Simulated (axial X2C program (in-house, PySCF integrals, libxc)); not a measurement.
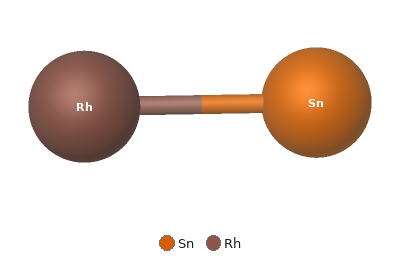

The molecule at the reference distance of 2.464 Å.

# Run report: SnRh⁺, relativistic diatomic calculation

System: SnRh⁺, single determinant with Ω = 1 (not the lowest found).
Method: PBE0, two-component X2C with atomic mean-field Coulomb and Gaunt terms, Sn dyall-v3z, Rh dyall-v3z (cores contracted) (axial X2C program (in-house, PySCF integrals, libxc)).

### Input file
```
{"zs": [50, 45], "q": 1, "bas": ["dyall-v3z", "dyall-v3z"], "levels": ["PBE0", "HF", "B97-3", "BLYP"], "cc": false, "r0": 2.65, "npts": 10, "nst": 2, "ntry": 6}
```

The line is the task of a batch: nuclear charges, charge, bases, the levels to run, a first guess of the distance and further settings. This report covers PBE0 with spin-orbit coupling. The log is that of the reference distance 2.464 Å, started from orbitals converged before.

Hardware: 1 thread of Arm Neoverse N1, 54 GiB of memory available, shared host.

The run was one of a batch that the task file lists, launched with:
```bash
python <driver script> task.json out
```

### Output
```
two-component X2C + atomic mean field  PBE0
basis functions 226  fitting functions 1217  grid points 5801
iter        total energy     max residual
   1     -10954.838018103     1.07e-05
   2     -10954.838018073     3.60e-05
   3     -10954.838018109     3.05e-06
   4     -10954.838018111     5.03e-06
converged
one-electron -16020.45112235  Coulomb 4894.03305911  exact exchange -75.27418470  xc functional -230.42075834  nuclear repulsion 483.21782653  atomic mean-field constant -5.94283838
```

### The points of the curve

| R (Å) | E (hartree) | dipole (D; origin at the first atom, positive when the second is positive) | highest filled (eV) | lowest empty (eV) |
| --- | --- | --- | --- | --- |
| 2.242 | −10954.825562 | 4.91 | −11.17 | −8.79 |
| 2.316 | −10954.833497 | 5.00 | −11.14 | −8.64 |
| 2.390 | −10954.837243 | 5.09 | −11.11 | −8.51 |
| 2.464 | −10954.838018 | 5.19 | −11.06 | −8.39 |
| 2.550 | −10954.836346 | 5.30 | −11.00 | −8.30 |
| 2.636 | −10954.832881 | 5.42 | −10.93 | −8.29 |
| 2.747 | −10954.826903 | 5.57 | −10.83 | −8.29 |

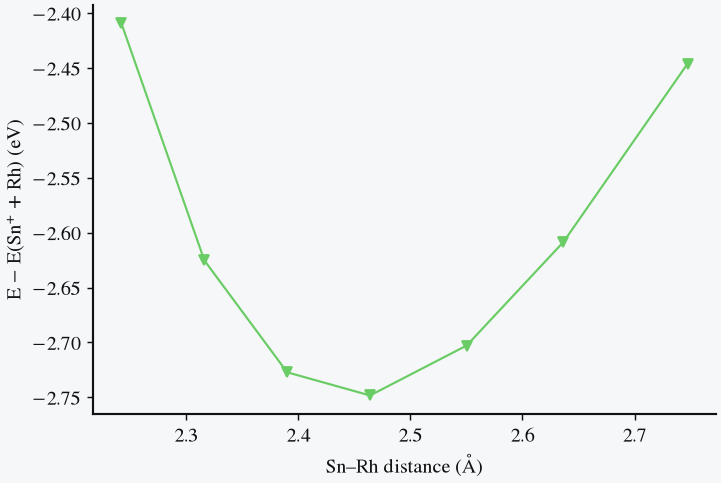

Energy at 7 bond lengths, for one set of occupations held fixed; the line joins the points. A polynomial of degree 5 through 7 points gives rₑ = 2.450 Å, ωₑ = 232.0 cm⁻¹, ωₑxₑ = 0.82 cm⁻¹ and Bₑ = 0.05070 cm⁻¹. The minimum lies 2.75 eV below Sn⁺ + Rh, each computed as one determinant at the same level.

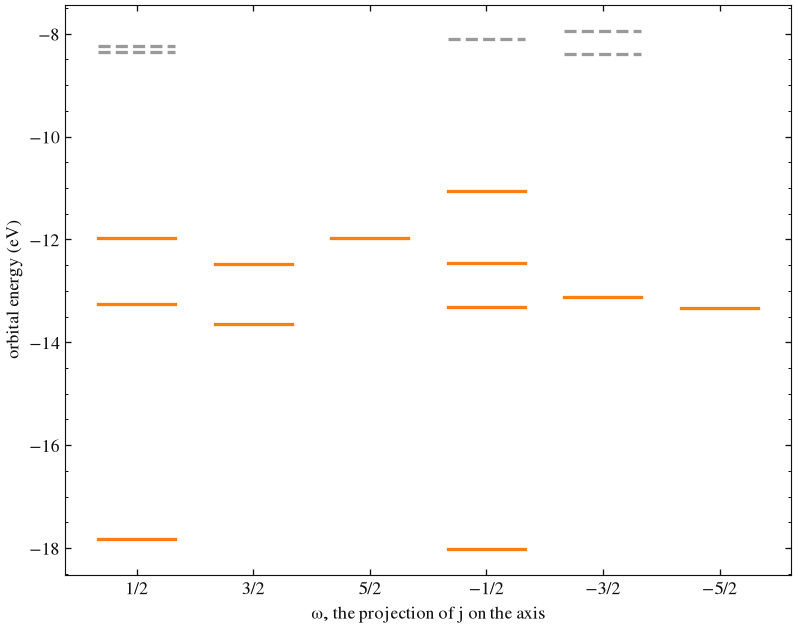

Orbital energies near the frontier at 2.46 Å, filled (solid) and empty (dashed). The highest filled spinor (−1/2; 56 % Sn p, 33 % Rh s) lies at −11.06 eV, the lowest empty one (−3/2; 88 % Rh d, 9 % Sn p) at −8.39 eV.

### Results in brief

```
                 quantity                 value
                  outcome             converged
           bond length rₑ               2.450 Å
                       ωₑ            232.0 cm⁻¹
    energy at the minimum  −10954.83805 hartree
depth below the fragments               2.75 eV
                wall time                  21 s
              peak memory              0.57 GiB
```

### Notes

Caveats: 7 of the 10 points asked for were kept.
